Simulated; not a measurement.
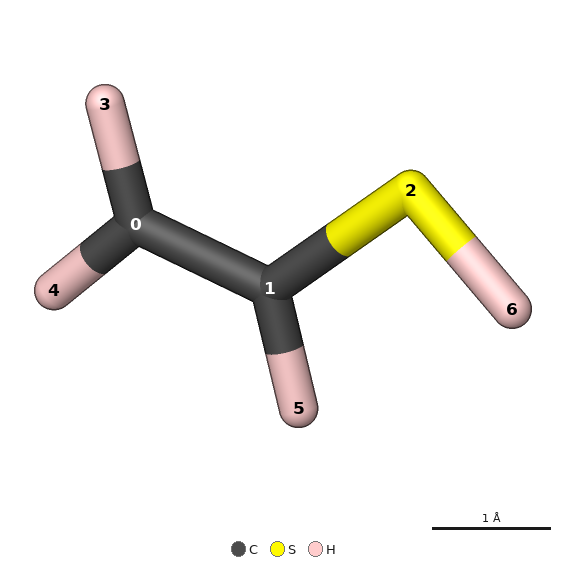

Starting geometry of the run. Atoms are numbered from 0, in the order of the input.

Input file:

```yaml
crystal:
  periodic: [false, false, false]
  atoms:
    - {symbol: C, position_ang: [-0.949011, 0.320354, -0.532179]}
    - {symbol: C, position_ang: [0.224395, 0.155114, 0.064546]}
    - {symbol: S, position_ang: [0.797274, -1.386569, 0.665228]}
    - {symbol: H, position_ang: [-1.639103, -0.500560, -0.691603]}
    - {symbol: H, position_ang: [-1.249506, 1.300277, -0.880387]}
    - {symbol: H, position_ang: [0.896819, 0.992347, 0.212177]}
    - {symbol: H, position_ang: [1.980332, -0.948863, 1.116419]}
basis:
  gaussian: {orbitals: def2-SVP}
hamiltonian: {xc: {name: PBE}, dispersion: d3bj}
md: {timestep: 0.5 fs, n_steps: 50, ensemble: nvt_langevin, temperature: 300, initial_velocities: maxwell_boltzmann, friction: 0.01, seed: 44}
```

Command:

```sh
dft run in.yaml --threads 4 --pin off --events-out ev --progress --plain --max-ram 10444MiB
```

Result (its end):

```
mean field -12961.08529456 eV, -476.3110992358 hartree, gradient 1.1e-5 eV, S^2 0.000000; 1 other end points of the search recorded, 0 dependent functions left out
the calculation of the forces begins
reference -12961.08532120 eV, -476.3111002148 hartree; 16, 16 occupied and 50, 50 virtual orbitals, 753 factors
md step    50: t =    25.00 fs  T =   223.1 K  F+E_penalty+E_count = -12961.20821640 eV  E_kin = 0.201829 eV  (27 SCF iters)
Total energy: -12961.20824304 eV, -476.3156175092 hartree
Atom 0 at    -0.889067     0.460397    -0.551078 Å, force     0.646979    -0.625276     0.841912 eV/Å
Atom 1 at     0.285943     0.221366     0.087933 Å, force     0.034732    -0.162087    -0.057126 eV/Å
Atom 2 at     0.740084    -1.454497     0.609986 Å, force    -1.231762     0.565371    -0.280311 eV/Å
Atom 3 at    -1.636319    -0.346798    -0.680498 Å, force     0.153687     0.207935    -0.267339 eV/Å
Atom 4 at    -1.132646     1.483116    -0.819430 Å, force    -0.284831     0.445695    -0.162618 eV/Å
Atom 5 at     0.991206     1.064719     0.341897 Å, force    -0.354386    -0.728904    -0.244771 eV/Å
Atom 6 at     2.026602    -1.237202     0.819777 Å, force     1.035579     0.297267     0.170254 eV/Å
Dipole moment:     0.174446     0.170273     0.024274 e Å
```

Self-consistency was reached.

A run of the calculation behind this (7 atoms in its input) took 14 s of wall time on 4 threads of Intel Xeon Platinum 8488C. The host was shared, so the time is rough. The program was a development build.
